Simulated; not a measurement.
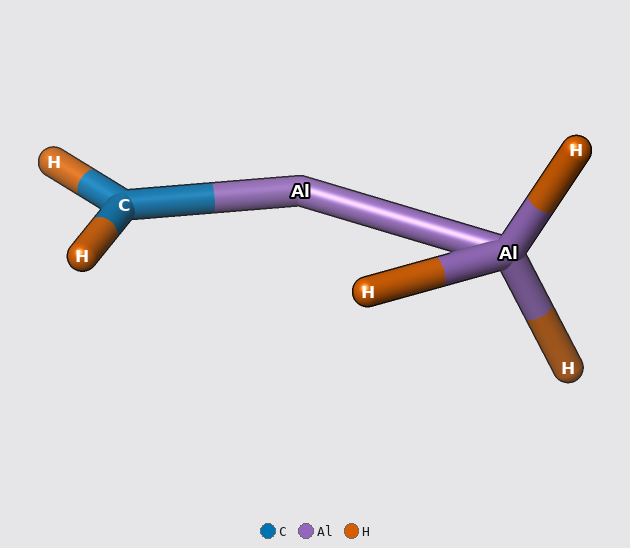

State: neutral, doublet. The geometry was computed by an optimisation with PBE0-D4/def2-TZVP. No frequency run is at hand to confirm it as a minimum. Properties computed with UKS PBE0-D4/def2-TZVPP.

Question: Give the dispersion correction at this level.

Answer: −11.2 kJ/mol.

Question: What is the HOMO energy (Kohn–Sham orbital)?

Answer: −6.28 eV.

Question: Give the ⟨S²⟩ of the determinant at this level.

Answer: 0.755.

A run of the PBE0-D4/def2-TZVPP calculation behind this (8 atoms in its input) took 4.8 s of wall time on 2 threads of Arm Neoverse V2. The host was shared, so the time is rough. The program was a development build.
